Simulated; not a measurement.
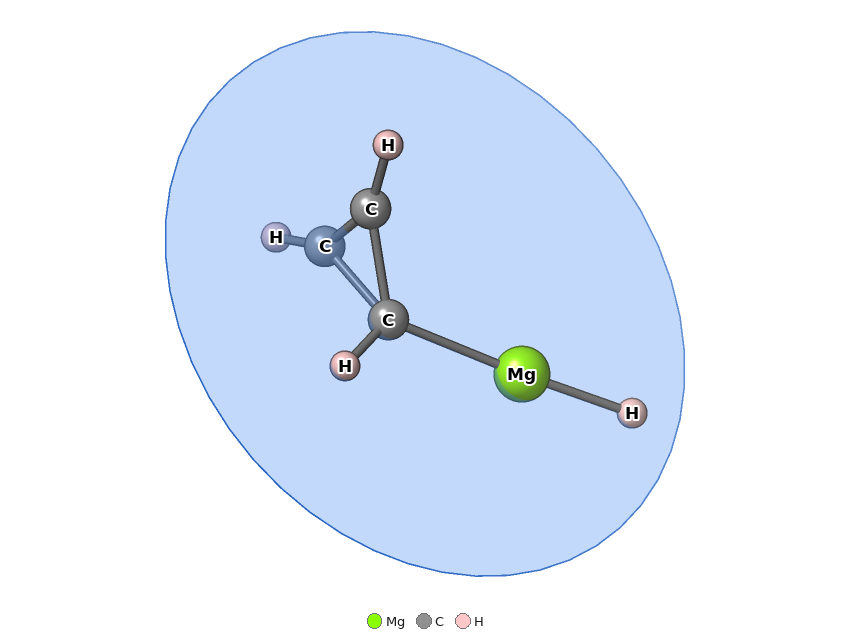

All proper rotation axes (lines) and mirror planes (discs) of the structure are drawn in. Depth is shown by fading: the farther an atom, the more it takes the colour of the background. The computed structure is the end point of a PBE0-D4/def2-TZVP optimisation. No frequency run is at hand to confirm it as a minimum.

Q: Name the symmetry elements and the point group.

A: It has 1 mirror plane. Point group Cs. The group has 2 operations. The geometry is achiral, and symmetry allows a dipole moment.

Timing: the PBE0-D4/def2-TZVP run behind this (8 atoms in its input) needed 23 s of wall time on 2 threads of Arm Neoverse V2. The host was shared, so the time is rough. The program was a development build.
